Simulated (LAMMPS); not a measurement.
# SiO2: geometry relaxation (part 2 of 2)

The same run, continued: SiO2 (slab, 3 atoms in the cell); classical potential SiO.1997.vashishta (style vashishta) (LAMMPS 22 Jul 2025 update 4). The geometry comes from this level: r2SCAN.

Geometry of the input (Å; fractional positions):
```
2.6724  0.0000  0.0000
-1.3362  2.3144  0.0000
-0.0000  0.0000  27.8288
Si -0.0000  0.0000  0.3234
O  0.3333  0.6667  0.3558
O  0.6667  0.3333  0.2910
```

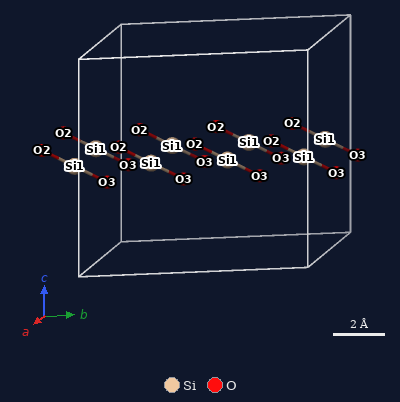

Figure 1. The geometry at step 200 of the log (ball-and-stick view of the 2 × 3 repeat of the cell, with the vacuum cut short, seen slightly off an axis; atoms are numbered from 1 in the order of the input).

### Trajectory as extended XYZ (Å, eV, eV/Å), 40 frames, from step=0 to step=390
```
3
Lattice="2.6724 0.0000 0.0000 -1.3362 2.3144 0.0000 0.0000 0.0000 27.8288" Properties=species:S:1:pos:R:3:forces:R:3 step=0 energy=1.89111 pressure_GPa=9.92
Si    0.0000    0.0000    9.0000    0.0000   0.0000   0.0000
O     0.0000    1.5429    9.9027    0.0000   0.0000   0.4264
O     1.3362    0.7715    8.0973    0.0000   0.0000  -0.4264
3
Lattice="2.6991 0.0000 0.0000 -1.3362 2.3375 0.0000 0.0000 0.0000 27.8288" Properties=species:S:1:pos:R:3:forces:R:3 step=10 energy=1.58699 pressure_GPa=9.38
Si   -0.0134   -0.0116    9.0000    0.0000   0.0000   0.0000
O    -0.0045    1.5468    9.9030   -0.0399   0.0002   0.5179
O     1.3406    0.7676    8.0970    0.0399  -0.0002  -0.5179
3
Lattice="2.7258 0.0000 0.0000 -1.3364 2.3606 0.0000 0.0000 0.0000 27.8288" Properties=species:S:1:pos:R:3:forces:R:3 step=20 energy=1.29838 pressure_GPa=8.88
Si   -0.0267   -0.0231    9.0000    0.0000   0.0000   0.0000
O    -0.0091    1.5506    9.9034   -0.0796   0.0008   0.6048
O     1.3451    0.7637    8.0966    0.0796  -0.0008  -0.6048
3
Lattice="2.7525 0.0000 0.0000 -1.3366 2.3838 0.0000 0.0000 0.0000 27.8288" Properties=species:S:1:pos:R:3:forces:R:3 step=30 energy=1.02433 pressure_GPa=8.42
Si   -0.0401   -0.0347    9.0000    0.0000   0.0000   0.0000
O    -0.0137    1.5545    9.9039   -0.1188   0.0020   0.6864
O     1.3496    0.7599    8.0961    0.1188  -0.0020  -0.6864
3
Lattice="2.7792 0.0000 0.0000 -1.3368 2.4069 0.0000 0.0000 0.0000 27.8288" Properties=species:S:1:pos:R:3:forces:R:3 step=40 energy=0.76338 pressure_GPa=7.99
Si   -0.0534   -0.0463    9.0000    0.0000   0.0000   0.0000
O    -0.0184    1.5583    9.9044   -0.1572   0.0036   0.7623
O     1.3540    0.7560    8.0956    0.1572  -0.0036  -0.7623
3
Lattice="2.8058 0.0000 0.0000 -1.3370 2.4301 0.0000 0.0000 0.0000 27.8288" Properties=species:S:1:pos:R:3:forces:R:3 step=50 energy=0.51444 pressure_GPa=7.60
Si   -0.0667   -0.0579    9.0000    0.0000   0.0000   0.0000
O    -0.0232    1.5622    9.9051   -0.1946   0.0058   0.8323
O     1.3585    0.7522    8.0949    0.1946  -0.0058  -0.8323
3
Lattice="2.8325 0.0000 0.0000 -1.3373 2.4532 0.0000 0.0000 0.0000 27.8288" Properties=species:S:1:pos:R:3:forces:R:3 step=60 energy=0.27694 pressure_GPa=7.23
Si   -0.0800   -0.0694    9.0000    0.0000   0.0000   0.0000
O    -0.0280    1.5661    9.9058   -0.2309   0.0084   0.8958
O     1.3631    0.7483    8.0942    0.2309  -0.0084  -0.8958
3
Lattice="2.8590 0.0000 0.0000 -1.3375 2.4764 0.0000 0.0000 0.0000 27.8288" Properties=species:S:1:pos:R:3:forces:R:3 step=70 energy=0.05036 pressure_GPa=6.87
Si   -0.0933   -0.0810    9.0000    0.0000   0.0000   0.0000
O    -0.0328    1.5699    9.9066   -0.2657   0.0116   0.9526
O     1.3676    0.7444    8.0934    0.2657  -0.0116  -0.9526
3
Lattice="2.8855 0.0000 0.0000 -1.3378 2.4995 0.0000 0.0000 0.0000 27.8288" Properties=species:S:1:pos:R:3:forces:R:3 step=80 energy=-0.16572 pressure_GPa=6.53
Si   -0.1066   -0.0926    9.0000    0.0000   0.0000   0.0000
O    -0.0376    1.5738    9.9075   -0.2990   0.0154   1.0024
O     1.3722    0.7406    8.0925    0.2990  -0.0154  -1.0024
3
Lattice="2.9120 0.0000 0.0000 -1.3380 2.5227 0.0000 0.0000 0.0000 27.8288" Properties=species:S:1:pos:R:3:forces:R:3 step=90 energy=-0.37171 pressure_GPa=6.19
Si   -0.1198   -0.1041    9.0000    0.0000   0.0000   0.0000
O    -0.0425    1.5777    9.9085   -0.3305   0.0198   1.0451
O     1.3769    0.7367    8.0915    0.3305  -0.0198  -1.0451
3
Lattice="2.9384 0.0000 0.0000 -1.3382 2.5458 0.0000 0.0000 0.0000 27.8288" Properties=species:S:1:pos:R:3:forces:R:3 step=100 energy=-0.56790 pressure_GPa=5.87
Si   -0.1330   -0.1157    9.0000    0.0000   0.0000   0.0000
O    -0.0474    1.5816    9.9096   -0.3602   0.0247   1.0802
O     1.3816    0.7328    8.0904    0.3602  -0.0247  -1.0802
3
Lattice="2.9647 0.0000 0.0000 -1.3383 2.5689 0.0000 0.0000 0.0000 27.8288" Properties=species:S:1:pos:R:3:forces:R:3 step=110 energy=-0.75459 pressure_GPa=5.56
Si   -0.1461   -0.1273    9.0000    0.0000   0.0000   0.0000
O    -0.0523    1.5854    9.9108   -0.3879   0.0302   1.1079
O     1.3863    0.7289    8.0892    0.3879  -0.0302  -1.1079
3
Lattice="2.9909 0.0000 0.0000 -1.3384 2.5921 0.0000 0.0000 0.0000 27.8288" Properties=species:S:1:pos:R:3:forces:R:3 step=120 energy=-0.93199 pressure_GPa=5.26
Si   -0.1592   -0.1389    9.0000    0.0000   0.0000   0.0000
O    -0.0571    1.5893    9.9120   -0.4135   0.0364   1.1277
O     1.3912    0.7250    8.0880    0.4135  -0.0364  -1.1277
3
Lattice="3.0170 0.0000 0.0000 -1.3383 2.6152 0.0000 0.0000 0.0000 27.8288" Properties=species:S:1:pos:R:3:forces:R:3 step=130 energy=-1.10026 pressure_GPa=4.96
Si   -0.1723   -0.1504    9.0000    0.0000   0.0000   0.0000
O    -0.0620    1.5932    9.9133   -0.4369   0.0432   1.1398
O     1.3960    0.7211    8.0867    0.4369  -0.0432  -1.1398
3
Lattice="3.0430 0.0000 0.0000 -1.3382 2.6384 0.0000 0.0000 0.0000 27.8288" Properties=species:S:1:pos:R:3:forces:R:3 step=140 energy=-1.25955 pressure_GPa=4.67
Si   -0.1853   -0.1620    9.0000    0.0000   0.0000   0.0000
O    -0.0668    1.5972    9.9148   -0.4579   0.0507   1.1439
O     1.4010    0.7172    8.0852    0.4579  -0.0507  -1.1439
3
Lattice="3.0688 0.0000 0.0000 -1.3380 2.6615 0.0000 0.0000 0.0000 27.8288" Properties=species:S:1:pos:R:3:forces:R:3 step=150 energy=-1.40994 pressure_GPa=4.38
Si   -0.1982   -0.1736    9.0000    0.0000   0.0000   0.0000
O    -0.0716    1.6011    9.9163   -0.4764   0.0589   1.1401
O     1.4060    0.7133    8.0837    0.4764  -0.0589  -1.1401
3
Lattice="3.0945 0.0000 0.0000 -1.3376 2.6847 0.0000 0.0000 0.0000 27.8288" Properties=species:S:1:pos:R:3:forces:R:3 step=160 energy=-1.55168 pressure_GPa=4.10
Si   -0.2110   -0.1851    9.0000    0.0000   0.0000   0.0000
O    -0.0764    1.6050    9.9179   -0.4924   0.0679   1.1283
O     1.4111    0.7093    8.0821    0.4924  -0.0679  -1.1283
3
Lattice="3.1200 0.0000 0.0000 -1.3371 2.7078 0.0000 0.0000 0.0000 27.8288" Properties=species:S:1:pos:R:3:forces:R:3 step=170 energy=-1.68521 pressure_GPa=3.83
Si   -0.2238   -0.1967    9.0000    0.0000   0.0000   0.0000
O    -0.0810    1.6090    9.9195   -0.5057   0.0775   1.1087
O     1.4164    0.7054    8.0805    0.5057  -0.0775  -1.1087
3
Lattice="3.1455 0.0000 0.0000 -1.3363 2.7309 0.0000 0.0000 0.0000 27.8288" Properties=species:S:1:pos:R:3:forces:R:3 step=180 energy=-1.81052 pressure_GPa=3.57
Si   -0.2365   -0.2083    9.0000    0.0000   0.0000   0.0000
O    -0.0856    1.6130    9.9213   -0.5164   0.0880   1.0813
O     1.4217    0.7014    8.0787    0.5164  -0.0880  -1.0813
3
Lattice="3.1707 0.0000 0.0000 -1.3352 2.7541 0.0000 0.0000 0.0000 27.8288" Properties=species:S:1:pos:R:3:forces:R:3 step=190 energy=-1.92756 pressure_GPa=3.30
Si   -0.2491   -0.2199    9.0000    0.0000   0.0000   0.0000
O    -0.0901    1.6170    9.9231   -0.5241   0.0994   1.0463
O     1.4272    0.6973    8.0769    0.5241  -0.0994  -1.0463
3
Lattice="3.1956 0.0000 0.0000 -1.3339 2.7772 0.0000 0.0000 0.0000 27.8288" Properties=species:S:1:pos:R:3:forces:R:3 step=200 energy=-2.03631 pressure_GPa=3.05
Si   -0.2616   -0.2314    9.0000    0.0000   0.0000   0.0000
O    -0.0944    1.6211    9.9249   -0.5288   0.1119   1.0041
O     1.4328    0.6933    8.0751    0.5288  -0.1119  -1.0041
3
Lattice="3.2200 0.0000 0.0000 -1.3324 2.8004 0.0000 0.0000 0.0000 27.8288" Properties=species:S:1:pos:R:3:forces:R:3 step=210 energy=-2.13673 pressure_GPa=2.79
Si   -0.2738   -0.2430    9.0000    0.0000   0.0000   0.0000
O    -0.0985    1.6252    9.9269   -0.5304   0.1256   0.9549
O     1.4385    0.6892    8.0731    0.5304  -0.1256  -0.9549
3
Lattice="3.2440 0.0000 0.0000 -1.3304 2.8235 0.0000 0.0000 0.0000 27.8288" Properties=species:S:1:pos:R:3:forces:R:3 step=220 energy=-2.22883 pressure_GPa=2.54
Si   -0.2858   -0.2546    9.0000    0.0000   0.0000   0.0000
O    -0.1024    1.6293    9.9288   -0.5283   0.1411   0.8998
O     1.4443    0.6850    8.0712    0.5283  -0.1411  -0.8998
3
Lattice="3.2675 0.0000 0.0000 -1.3282 2.8467 0.0000 0.0000 0.0000 27.8288" Properties=species:S:1:pos:R:3:forces:R:3 step=230 energy=-2.31266 pressure_GPa=2.30
Si   -0.2975   -0.2662    9.0000    0.0000   0.0000   0.0000
O    -0.1061    1.6335    9.9308   -0.5233   0.1573   0.8393
O     1.4503    0.6808    8.0692    0.5233  -0.1573  -0.8393
3
Lattice="3.2902 0.0000 0.0000 -1.3255 2.8698 0.0000 0.0000 0.0000 27.8288" Properties=species:S:1:pos:R:3:forces:R:3 step=240 energy=-2.38831 pressure_GPa=2.06
Si   -0.3089   -0.2777    9.0000    0.0000   0.0000   0.0000
O    -0.1095    1.6378    9.9328   -0.5156   0.1743   0.7739
O     1.4563    0.6765    8.0672    0.5156  -0.1743  -0.7739
3
Lattice="3.3121 0.0000 0.0000 -1.3224 2.8930 0.0000 0.0000 0.0000 27.8288" Properties=species:S:1:pos:R:3:forces:R:3 step=250 energy=-2.45589 pressure_GPa=1.83
Si   -0.3198   -0.2893    9.0000    0.0000   0.0000   0.0000
O    -0.1125    1.6422    9.9348   -0.5054   0.1925   0.7045
O     1.4625    0.6722    8.0652    0.5054  -0.1925  -0.7045
3
Lattice="3.3330 0.0000 0.0000 -1.3189 2.9161 0.0000 0.0000 0.0000 27.8288" Properties=species:S:1:pos:R:3:forces:R:3 step=260 energy=-2.51558 pressure_GPa=1.60
Si   -0.3303   -0.3009    9.0000    0.0000   0.0000   0.0000
O    -0.1152    1.6467    9.9368   -0.4921   0.2124   0.6319
O     1.4687    0.6677    8.0632    0.4921  -0.2124  -0.6319
3
Lattice="3.3527 0.0000 0.0000 -1.3148 2.9392 0.0000 0.0000 0.0000 27.8288" Properties=species:S:1:pos:R:3:forces:R:3 step=270 energy=-2.56753 pressure_GPa=1.38
Si   -0.3401   -0.3124    9.0000    0.0000   0.0000   0.0000
O    -0.1175    1.6513    9.9389   -0.4758   0.2339   0.5574
O     1.4751    0.6630    8.0611    0.4758  -0.2339  -0.5574
3
Lattice="3.3710 0.0000 0.0000 -1.3103 2.9624 0.0000 0.0000 0.0000 27.8288" Properties=species:S:1:pos:R:3:forces:R:3 step=280 energy=-2.61221 pressure_GPa=1.17
Si   -0.3493   -0.3240    9.0000    0.0000   0.0000   0.0000
O    -0.1194    1.6561    9.9408   -0.4592   0.2544   0.4819
O     1.4815    0.6582    8.0592    0.4592  -0.2544  -0.4819
3
Lattice="3.3878 0.0000 0.0000 -1.3052 2.9855 0.0000 0.0000 0.0000 27.8288" Properties=species:S:1:pos:R:3:forces:R:3 step=290 energy=-2.65001 pressure_GPa=0.96
Si    3.0301   -0.3356    9.0000    0.0000   0.0000   0.0000
O    -0.1208    1.6612    9.9428   -0.4430   0.2737   0.4067
O     1.4881    0.6532    8.0572    0.4430  -0.2737  -0.4067
3
Lattice="3.4026 0.0000 0.0000 -1.2994 3.0087 0.0000 0.0000 0.0000 27.8288" Properties=species:S:1:pos:R:3:forces:R:3 step=300 energy=-2.68157 pressure_GPa=0.78
Si    3.0375   -0.3472    9.0000    0.0000   0.0000   0.0000
O    -0.1217    1.6665    9.9447   -0.4279   0.2924   0.3330
O     1.4948    0.6478    8.0553    0.4279  -0.2924  -0.3330
3
Lattice="3.4150 0.0000 0.0000 -1.2926 3.0318 0.0000 0.0000 0.0000 27.8288" Properties=species:S:1:pos:R:3:forces:R:3 step=310 energy=-2.70774 pressure_GPa=0.60
Si    3.0437   -0.3587    9.0000    0.0000   0.0000   0.0000
O    -0.1219    1.6723    9.9465   -0.4153   0.3099   0.2623
O     1.5017    0.6421    8.0535    0.4153  -0.3099  -0.2623
3
Lattice="3.4243 0.0000 0.0000 -1.2845 3.0550 0.0000 0.0000 0.0000 27.8288" Properties=species:S:1:pos:R:3:forces:R:3 step=320 energy=-2.72958 pressure_GPa=0.44
Si    3.0484   -0.3703    9.0000    0.0000   0.0000   0.0000
O    -0.1210    1.6785    9.9482   -0.4066   0.3258   0.1954
O     1.5090    0.6359    8.0518    0.4066  -0.3258  -0.1954
3
Lattice="3.4296 0.0000 0.0000 -1.2741 3.0781 0.0000 0.0000 0.0000 27.8288" Properties=species:S:1:pos:R:3:forces:R:3 step=330 energy=-2.74844 pressure_GPa=0.30
Si    3.0510   -0.3819    9.0000    0.0000   0.0000   0.0000
O    -0.1187    1.6855    9.9497   -0.4037   0.3395   0.1335
O     1.5169    0.6289    8.0503    0.4037  -0.3395  -0.1335
3
Lattice="3.4295 0.0000 0.0000 -1.2602 3.1012 0.0000 0.0000 0.0000 27.8288" Properties=species:S:1:pos:R:3:forces:R:3 step=340 energy=-2.76620 pressure_GPa=0.18
Si    3.0510   -0.3934    9.0000    0.0000   0.0000   0.0000
O    -0.1140    1.6935    9.9509   -0.4083   0.3509   0.0769
O     1.5262    0.6209    8.0491    0.4083  -0.3509  -0.0769
3
Lattice="3.4217 0.0000 0.0000 -1.2396 3.1244 0.0000 0.0000 0.0000 27.8288" Properties=species:S:1:pos:R:3:forces:R:3 step=350 energy=-2.78590 pressure_GPa=0.07
Si    3.0471   -0.4050    9.0000    0.0000   0.0000   0.0000
O    -0.1053    1.7031    9.9517   -0.4253   0.3603   0.0253
O     1.5382    0.6112    8.0483    0.4253  -0.3603  -0.0253
3
Lattice="3.4069 0.0000 0.0000 -1.2128 3.1428 0.0000 0.0000 0.0000 27.8288" Properties=species:S:1:pos:R:3:forces:R:3 step=360 energy=-2.80734 pressure_GPa=0.00
Si    3.0396   -0.4142    9.0000    0.0000   0.0000   0.0000
O    -0.0926    1.7130    9.9518   -0.4535   0.3675  -0.0139
O     1.5522    0.6014    8.0482    0.4535  -0.3675   0.0139
3
Lattice="3.3911 0.0000 0.0000 -1.1861 3.1540 0.0000 0.0000 0.0000 27.8288" Properties=species:S:1:pos:R:3:forces:R:3 step=370 energy=-2.82741 pressure_GPa=-0.04
Si    3.0317   -0.4198    9.0000    0.0000   0.0000   0.0000
O    -0.0792    1.7210    9.9514   -0.4827   0.3736  -0.0394
O     1.5655    0.5934    8.0486    0.4827  -0.3736   0.0394
3
Lattice="3.3756 0.0000 0.0000 -1.1594 3.1610 0.0000 0.0000 0.0000 27.8288" Properties=species:S:1:pos:R:3:forces:R:3 step=380 energy=-2.84726 pressure_GPa=-0.07
Si    3.0240   -0.4233    9.0000    0.0000   0.0000   0.0000
O    -0.0655    1.7278    9.9507   -0.5113   0.3802  -0.0587
O     1.5785    0.5866    8.0493    0.5113  -0.3802   0.0587
3
Lattice="3.3608 0.0000 0.0000 -1.1327 3.1654 0.0000 0.0000 0.0000 27.8288" Properties=species:S:1:pos:R:3:forces:R:3 step=390 energy=-2.86735 pressure_GPa=-0.09
Si    3.0166   -0.4255    9.0000    0.0000   0.0000   0.0000
O    -0.0517    1.7337    9.9498   -0.5385   0.3878  -0.0750
O     1.5914    0.5806    8.0502    0.5385  -0.3878   0.0750
```

### Results in brief

```tsv
quantity	value
outcome	converged
potential energy	−3.5083 eV
final volume	264.11 Å³
peak memory	0.029 GiB
```

The LAMMPS run behind this (3 atoms in its input) took 0.2 s on one thread of Intel Xeon Platinum 8259CL (Skylake/Cascade Lake). Command: `lmp -in in.lmp -log none -nocite`. The host was shared with other jobs.
